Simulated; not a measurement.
**Molecular dynamics of Ru (part 1 of 3)**

Ru (slab, 13 atoms in the cell), computed with DFT r2SCAN, scalar-relativistic, plane waves, PAW, PAW set soft_1, no spin polarisation.

The input holds or restrains some coordinates. It belongs to a series of runs on one base structure; here: dynamics from the start.

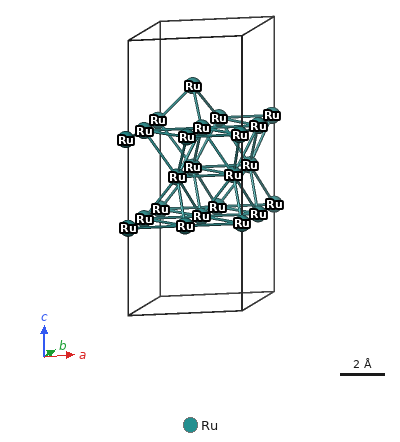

Fig. 1: The structure as given in the input (ball-and-stick view of the cell of the calculation, with the vacuum cut short, seen slightly off an axis). An atom can appear more than once, as a periodic image.

Input
```yaml
accuracy: low
crystal:
  lattice:
    - [5.4, 0.0, 0.0]
    - [2.7, 4.676537, 0.0]
    - [0.0, 0.0, 17.2768]
  atoms:
    - { symbol: Ru, position: [0.0, 0.0, 0.0578811] }
    - { symbol: Ru, position: [0.5, 0.0, 0.0578811] }
    - { symbol: Ru, position: [0.0, 0.5, 0.0578811] }
    - { symbol: Ru, position: [0.5, 0.5, 0.0578811] }
    - { symbol: Ru, position: [-0.16901307, 0.3314681, 0.17488982] }
    - { symbol: Ru, position: [0.33745293, 0.33150521, 0.17488876] }
    - { symbol: Ru, position: [-0.16904937, 0.8380754, 0.17492602] }
    - { symbol: Ru, position: [0.33314386, 0.83362405, 0.17514083] }
    - { symbol: Ru, position: [-0.02317872, 0.01218094, 0.29727268] }
    - { symbol: Ru, position: [0.51087734, 0.01213563, 0.29726069] }
    - { symbol: Ru, position: [-0.00047392, 0.50084419, 0.29579088] }
    - { symbol: Ru, position: [0.51088445, 0.47817788, 0.29724536] }
    - { symbol: Ru, position: [0.33278521, -0.1656412, 0.39529445] }
basis:
  ecutwfc: 500.0
kpoints:
  mp_grid: { grid: [2, 2, 1] }
hamiltonian:
  xc: r2scan
  pseudopotentials: { kind: paw, paw: { folder: soft_1 } }
scf:
  occupations: { method: fermi_dirac, width: 0.05 }
  lower_state_search: "off"
md:
  timestep: 3
  n_steps: 170
  ensemble: nvt_nose_hoover
  temperature: 500.0
  initial_velocities: maxwell_boltzmann
  seed: 495043
  nose_hoover: { tau: 200.0, chain_length: 1 }
  constraints: [{ sites: [0, 1, 2, 3] }]
```

Launched with:
```bash
dft run input.yaml --threads 4 --pin off --max-ram 10240MiB --backend cpu --events-out ev --progress --plain --runs-dir out
```

What the program printed
```
Warning: md: disabling space-group detection — thermal motion breaks the input geometry's symmetry, so no spatial operation reduces the k-mesh or symmetrises the density; time reversal is kept, so that k and −k are solved as one point where they differ and the mesh holds both, and exact exchange and, on two spinor components, a DFT+U term hold to it where the run has them: on two components no moment then forms, and a state that bears one, which a typed moment (crystal.atoms[].spin; refused beside efield: under a hybrid functional) reaches, can lie lower, under hf by electronvolts; crystal.symmetry.detect: false (a key that needs symmetry detection or time reversal refuses this as the deck is read) with time_reversal: false beside it drops time reversal too
settings of this run that can trade accuracy for cost: accuracy: low. Do not mix this run's numbers with those of runs without the same settings; the input reference describes each key
Engine: dft, aarch64-unknown-linux-gnu
Pseudopotentials: kind: paw
Pseudopotential: Ru, paw, valence charge 16, recommended cutoff 500 eV (meta_gga), [file]
Functional definition: r2SCAN
  parameter k0 = 0.174
  parameter k1 = 0.065
  parameter a1 = 4.9479
  exchange = r2scan_x(k0 = k0, k1 = k1, a1 = a1)
  correlation = r2scan_c
Crystal: 13 atoms, lattice volume = 436.296 Å³
Basis set: ecut = 500 eV, 10959 PW (Γ), exchange–correlation on 120×120×384 points (27 copies of the dense FFT grid, shifted against one another)
Bands: 125, of which v1, the nominal top of the filled ones, is band 104 counted from 1 (103 counted from 0)
Symmetry: 1 space group operations
k-points: 4
Non-local potential: Ru, projectors of the file, l = 0: 3, l = 1: 2, l = 2: 2, l = 3: 1
PAW form: soft (Blöchl's): semilocal exchange-correlation on the pseudo side does not see the compensation charge
PAW frozen core: Ru, regenerated for the run's functional (the file was generated under x = pbe(κ = 0.804, μ = 0.2195149727645171), c = pbe(β = 0.06672455060314922))
PAW one-centre angular grid: Ru, 590 points (default); XC on 160 Gauss nodes
Initial density: superposition of atomic densities (neutral atoms: chi_scale 0, normalization atom)
Initial wavefunctions: pseudopotential atomic-orbital guess
Functional: x = r2scan, c = r2scan; τ floored in thin density (d = 2e-4 eV/Å³)
SCF iter   1: F=-76540.894752 eV  HF=-76577.411042 eV  |F-HF|=3.65e1  |Δ(HF+E_count)|=         —  Δρ=6.83e-2  dr2=4.48e1  dr2_τ=7.47e-1  ethr=3.10e-3  ⟨swp⟩=7.8  Hψ=2140  notcnv=0  defer=6
preconditioner: auto → LDOS  [insulator: Δε(μ)=0.350 eV  Ē_g=5.053 eV  σ=0.050 eV  W_gap=0.52  n_scr=96 (ndim 8)  ℏωp=18.1 eV  f_vac=0.509  D(μ)=16.91/eV (n_scr^D=134)  ε∞_Penn≈13.9  β→1.0]
SCF iter   2: F=-76542.481318 eV  HF=-76578.337197 eV  |F-HF|=3.59e1  |Δ(HF+E_count)|=   9.26e-1  Δρ=7.28e-2  dr2=4.08e1  dr2_τ=2.49e0  ethr=3.10e-3  ⟨swp⟩=4.0  Hψ=1413  notcnv=0  defer=10
SCF iter   3: F=-76568.086052 eV  HF=-76570.605215 eV  |F-HF|=2.52e0  |Δ(HF+E_count)|=    7.73e0  Δρ=1.67e-2  dr2=2.90e0  dr2_τ=2.74e-1  ethr=3.10e-3  ⟨swp⟩=3.0  Hψ=1351  notcnv=0  defer=10
SCF iter   4: F=-76570.326515 eV  HF=-76570.467937 eV  |F-HF|=1.41e-1  |Δ(HF+E_count)|=   1.37e-1  Δρ=5.42e-3  dr2=2.50e-1  dr2_τ=2.79e-2  ethr=1.39e-3  ⟨swp⟩=2.0  Hψ=865  notcnv=0  defer=16
SCF iter   5: F=-76570.406260 eV  HF=-76570.508886 eV  |F-HF|=1.03e-1  |Δ(HF+E_count)|=   4.09e-2  Δρ=2.83e-3  dr2=1.26e-1  dr2_τ=4.71e-3  ethr=1.20e-4  ⟨swp⟩=2.0  Hψ=776  notcnv=0  defer=16
SCF iter   6: F=-76570.488165 eV  HF=-76570.513436 eV  |F-HF|=2.53e-2  |Δ(HF+E_count)|=   4.55e-3  Δρ=1.34e-3  dr2=2.92e-2  dr2_τ=4.41e-4  ethr=6.06e-5  ⟨swp⟩=2.0  Hψ=531  notcnv=0  defer=16
SCF iter   7: F=-76570.512927 eV  HF=-76570.514732 eV  |F-HF|=1.81e-3  |Δ(HF+E_count)|=   1.30e-3  Δρ=3.72e-4  dr2=2.24e-3  dr2_τ=5.14e-5  ethr=1.40e-5  ⟨swp⟩=1.2  Hψ=546  notcnv=0  defer=16
SCF iter   8: F=-76570.514823 eV  HF=-76570.514979 eV  |F-HF|=1.56e-4  |Δ(HF+E_count)|=   2.47e-4  Δρ=1.56e-4  dr2=2.47e-4  dr2_τ=7.94e-6  ethr=1.08e-6  ⟨swp⟩=2.0  Hψ=711  notcnv=0  defer=16
SCF iter   9: F=-76570.514976 eV  HF=-76570.515003 eV  |F-HF|=2.70e-5  |Δ(HF+E_count)|=   2.43e-5  Δρ=6.28e-5  dr2=3.99e-5  dr2_τ=3.04e-6  ethr=1.19e-7  ⟨swp⟩=3.5  Hψ=1013  notcnv=0  defer=16
SCF iter  10: F=-76570.514990 eV  HF=-76570.514991 eV  |F-HF|=1.58e-6  |Δ(HF+E_count)|=   1.21e-5  Δρ=2.80e-5  dr2=4.81e-6  dr2_τ=3.86e-7  ethr=1.92e-8  ⟨swp⟩=2.0  Hψ=713  notcnv=0  defer=16
SCF iter  11: F=-76570.515578 eV  HF=-76570.515578 eV  |F-HF|=3.07e-7  |Δ(HF+E_count)|=   5.87e-4  Δρ=1.19e-5  dr2=6.47e-7  dr2_τ=5.08e-8  ethr=2.31e-9  ⟨swp⟩=3.2  Hψ=1064  notcnv=0  defer=16
SCF iter  12: F=-76570.515579 eV  HF=-76570.515579 eV  |F-HF|=1.13e-7  |Δ(HF+E_count)|=   6.61e-7  Δρ=3.17e-6  dr2=1.07e-7  dr2_τ=4.21e-9  ethr=3.11e-10  ⟨swp⟩=3.0  Hψ=754  notcnv=0  defer=16
SCF iter  13: F=-76570.515579 eV  HF=-76570.515579 eV  |F-HF|=5.93e-8  |Δ(HF+E_count)|=   2.40e-8  Δρ=1.42e-6  dr2=1.43e-8  dr2_τ=1.03e-9  ethr=5.15e-11  ⟨swp⟩=3.2  Hψ=775  notcnv=0  defer=16
SCF iter  14: F=-76570.515579 eV  HF=-76570.515579 eV  |F-HF|=1.40e-8  |Δ(HF+E_count)|=   3.32e-8  Δρ=5.97e-7  dr2=2.28e-9  dr2_τ=2.38e-10  ethr=6.25e-12  ⟨swp⟩=5.2  Hψ=1767  notcnv=0
SCF 1 converged in 14 iterations: F = -76570.515579 eV  dr2 = 2.28e-9
  greatest PAW one-centre occupation: 0.999 electrons in one spin orbital (limit 2), on the Ru atom at site 12 (counted from 0), in its partial waves of l = 0
md step     0: t =     0.00 fs  T =   500.0 K  F+E_penalty+E_count = -76570.51557868 eV  E_kin = 0.581670 eV  conserved = -76569.93390869 eV  (14 SCF iters)
Initial density: handed on by an earlier stage of this run
Initial wavefunctions: those handed on with the density
iter 1 solved again at ethr=6.43e-6 eV; its pass at ethr=3.10e-3 eV (dr2=1.34e-2 eV) is discarded
SCF iter   1: F=-76570.498981 eV  HF=-76570.451923 eV  |F-HF|=4.71e-2  |Δ(HF+E_count)|=         —  Δρ=1.33e-3  dr2=7.66e-3  dr2_τ=8.79e-2  ethr=6.43e-6  ⟨swp⟩=3.0  Hψ=2480  notcnv=0
preconditioner: auto → LDOS  [metal: Δε(μ)=0.083 eV  Ē_g=4.631 eV  σ=0.050 eV  W_gap=0.35  n_scr=96 (ndim 8)  ℏωp=18.1 eV  f_vac=0.518  D(μ)=12.17/eV (n_scr^D=66)  β→1.0]
SCF iter   2: F=-76570.503244 eV  HF=-76570.506964 eV  |F-HF|=3.72e-3  |Δ(HF+E_count)|=   5.50e-2  Δρ=9.83e-4  dr2=5.02e-3  dr2_τ=4.12e-4  ethr=3.68e-6  ⟨swp⟩=2.0  Hψ=1012  notcnv=0
SCF iter   3: F=-76570.505616 eV  HF=-76570.505989 eV  |F-HF|=3.73e-4  |Δ(HF+E_count)|=   9.74e-4  Δρ=3.39e-4  dr2=5.84e-4  dr2_τ=4.60e-5  ethr=2.41e-6  ⟨swp⟩=2.0  Hψ=748  notcnv=0
SCF iter   4: F=-76570.505914 eV  HF=-76570.505953 eV  |F-HF|=3.86e-5  |Δ(HF+E_count)|=   3.64e-5  Δρ=1.09e-4  dr2=7.49e-5  dr2_τ=7.02e-6  ethr=2.81e-7  ⟨swp⟩=3.5  Hψ=1036  notcnv=0
SCF iter   5: F=-76570.505946 eV  HF=-76570.505960 eV  |F-HF|=1.38e-5  |Δ(HF+E_count)|=   6.53e-6  Δρ=4.79e-5  dr2=1.83e-5  dr2_τ=1.45e-6  ethr=3.60e-8  ⟨swp⟩=2.0  Hψ=748  notcnv=0
SCF iter   6: F=-76570.505959 eV  HF=-76570.505960 eV  |F-HF|=7.82e-7  |Δ(HF+E_count)|=   3.45e-8  Δρ=2.15e-5  dr2=1.93e-6  dr2_τ=9.77e-8  ethr=8.81e-9  ⟨swp⟩=2.0  Hψ=731  notcnv=0
SCF iter   7: F=-76570.506543 eV  HF=-76570.506543 eV  |F-HF|=5.09e-7  |Δ(HF+E_count)|=   5.84e-4  Δρ=9.79e-6  dr2=7.28e-7  dr2_τ=4.27e-8  ethr=9.29e-10  ⟨swp⟩=3.2  Hψ=852  notcnv=0
SCF iter   8: F=-76570.506543 eV  HF=-76570.506543 eV  |F-HF|=1.65e-7  |Δ(HF+E_count)|=   8.34e-8  Δρ=3.20e-6  dr2=1.01e-7  dr2_τ=5.43e-9  ethr=3.50e-10  ⟨swp⟩=2.5  Hψ=721  notcnv=0
SCF iter   9: F=-76570.506543 eV  HF=-76570.506543 eV  |F-HF|=4.30e-8  |Δ(HF+E_count)|=   4.44e-8  Δρ=1.37e-6  dr2=1.21e-8  dr2_τ=7.84e-10  ethr=6.25e-12  ⟨swp⟩=4.0  Hψ=2187  notcnv=0
SCF 2 converged in 9 iterations: F = -76570.506543 eV  dr2 = 1.21e-8
md step     1: t =     3.00 fs  T =   492.3 K  F+E_penalty+E_count = -76570.50654326 eV  E_kin = 0.572672 eV  conserved = -76569.93387199 eV  (9 SCF iters)
[... from here on the SCF iterations and repeated set-up lines of each step are left out, up to the last step ...]
md step     2: t =     6.00 fs  T =   469.7 K  F+E_penalty+E_count = -76570.48020050 eV  E_kin = 0.546449 eV  conserved = -76569.93375705 eV  (9 SCF iters)
md step     3: t =     9.00 fs  T =   434.0 K  F+E_penalty+E_count = -76570.43842009 eV  E_kin = 0.504878 eV  conserved = -76569.93356783 eV  (9 SCF iters)
md step     4: t =    12.00 fs  T =   387.7 K  F+E_penalty+E_count = -76570.38424775 eV  E_kin = 0.451005 eV  conserved = -76569.93331526 eV  (9 SCF iters)
md step     5: t =    15.00 fs  T =   334.3 K  F+E_penalty+E_count = -76570.32171423 eV  E_kin = 0.388851 eV  conserved = -76569.93301860 eV  (6 SCF iters)
md step     6: t =    18.00 fs  T =   277.7 K  F+E_penalty+E_count = -76570.25552590 eV  E_kin = 0.323101 eV  conserved = -76569.93270370 eV  (4 SCF iters)
md step     7: t =    21.00 fs  T =   222.4 K  F+E_penalty+E_count = -76570.19065619 eV  E_kin = 0.258693 eV  conserved = -76569.93240006 eV  (4 SCF iters)
md step     8: t =    24.00 fs  T =   172.2 K  F+E_penalty+E_count = -76570.13188910 eV  E_kin = 0.200371 eV  conserved = -76569.93213640 eV  (4 SCF iters)
md step     9: t =    27.00 fs  T =   130.9 K  F+E_penalty+E_count = -76570.08338013 eV  E_kin = 0.152254 eV  conserved = -76569.93193599 eV  (5 SCF iters)
md step    10: t =    30.00 fs  T =   101.0 K  F+E_penalty+E_count = -76570.04829526 eV  E_kin = 0.117481 eV  conserved = -76569.93181391 eV  (8 SCF iters)
md step    11: t =    33.00 fs  T =    84.2 K  F+E_penalty+E_count = -76570.02856873 eV  E_kin = 0.097983 eV  conserved = -76569.93177688 eV  (5 SCF iters)
md step    12: t =    36.00 fs  T =    81.1 K  F+E_penalty+E_count = -76570.02479636 eV  E_kin = 0.094372 eV  conserved = -76569.93182305 eV  (4 SCF iters)
md step    13: t =    39.00 fs  T =    91.1 K  F+E_penalty+E_count = -76570.03626210 eV  E_kin = 0.105972 eV  conserved = -76569.93194263 eV  (4 SCF iters)
md step    14: t =    42.00 fs  T =   112.6 K  F+E_penalty+E_count = -76570.06108120 eV  E_kin = 0.130958 eV  conserved = -76569.93212007 eV  (3 SCF iters)
md step    15: t =    45.00 fs  T =   143.2 K  F+E_penalty+E_count = -76570.09643236 eV  E_kin = 0.166576 eV  conserved = -76569.93233706 eV  (4 SCF iters)
md step    16: t =    48.00 fs  T =   180.0 K  F+E_penalty+E_count = -76570.13884531 eV  E_kin = 0.209424 eV  conserved = -76569.93257407 eV  (4 SCF iters)
md step    17: t =    51.00 fs  T =   219.8 K  F+E_penalty+E_count = -76570.18451240 eV  E_kin = 0.255751 eV  conserved = -76569.93281112 eV  (3 SCF iters)
md step    18: t =    54.00 fs  T =   259.4 K  F+E_penalty+E_count = -76570.22959708 eV  E_kin = 0.301762 eV  conserved = -76569.93303034 eV  (4 SCF iters)
md step    19: t =    57.00 fs  T =   295.6 K  F+E_penalty+E_count = -76570.27051908 eV  E_kin = 0.343894 eV  conserved = -76569.93321660 eV  (4 SCF iters)
md step    20: t =    60.00 fs  T =   325.8 K  F+E_penalty+E_count = -76570.30419910 eV  E_kin = 0.379062 eV  conserved = -76569.93335823 eV  (9 SCF iters)
md step    21: t =    63.00 fs  T =   348.0 K  F+E_penalty+E_count = -76570.32824668 eV  E_kin = 0.404848 eV  conserved = -76569.93344847 eV  (5 SCF iters)
md step    22: t =    66.00 fs  T =   360.7 K  F+E_penalty+E_count = -76570.34108392 eV  E_kin = 0.419629 eV  conserved = -76569.93348431 eV  (4 SCF iters)
md step    23: t =    69.00 fs  T =   363.3 K  F+E_penalty+E_count = -76570.34200758 eV  E_kin = 0.422646 eV  conserved = -76569.93346623 eV  (4 SCF iters)
md step    24: t =    72.00 fs  T =   355.9 K  F+E_penalty+E_count = -76570.33120104 eV  E_kin = 0.414024 eV  conserved = -76569.93339563 eV  (4 SCF iters)
md step    25: t =    75.00 fs  T =   339.3 K  F+E_penalty+E_count = -76570.30970764 eV  E_kin = 0.394747 eV  conserved = -76569.93327507 eV  (4 SCF iters)
md step    26: t =    78.00 fs  T =   315.1 K  F+E_penalty+E_count = -76570.27936697 eV  E_kin = 0.366597 eV  conserved = -76569.93311182 eV  (4 SCF iters)
md step    27: t =    81.00 fs  T =   285.4 K  F+E_penalty+E_count = -76570.24270240 eV  E_kin = 0.332046 eV  conserved = -76569.93291730 eV  (4 SCF iters)
md step    28: t =    84.00 fs  T =   252.8 K  F+E_penalty+E_count = -76570.20274764 eV  E_kin = 0.294083 eV  conserved = -76569.93270564 eV  (4 SCF iters)
md step    29: t =    87.00 fs  T =   220.0 K  F+E_penalty+E_count = -76570.16281455 eV  E_kin = 0.255987 eV  conserved = -76569.93249385 eV  (4 SCF iters)
md step    30: t =    90.00 fs  T =   190.0 K  F+E_penalty+E_count = -76570.12622239 eV  E_kin = 0.221058 eV  conserved = -76569.93229975 eV  (9 SCF iters)
md step    31: t =    93.00 fs  T =   165.3 K  F+E_penalty+E_count = -76570.09601717 eV  E_kin = 0.192343 eV  conserved = -76569.93214051 eV  (5 SCF iters)
md step    32: t =    96.00 fs  T =   148.2 K  F+E_penalty+E_count = -76570.07470760 eV  E_kin = 0.172372 eV  conserved = -76569.93203076 eV  (4 SCF iters)
md step    33: t =    99.00 fs  T =   140.1 K  F+E_penalty+E_count = -76570.06403764 eV  E_kin = 0.162934 eV  conserved = -76569.93198075 eV  (4 SCF iters)
```

Time and hardware: the r2SCAN dynamics run behind this (13 atoms in its input) took 15 min of wall time on 4 threads of Arm Neoverse V2, with a peak memory of 1.9 GiB. The host was shared, so the time is rough. The program was a development build.
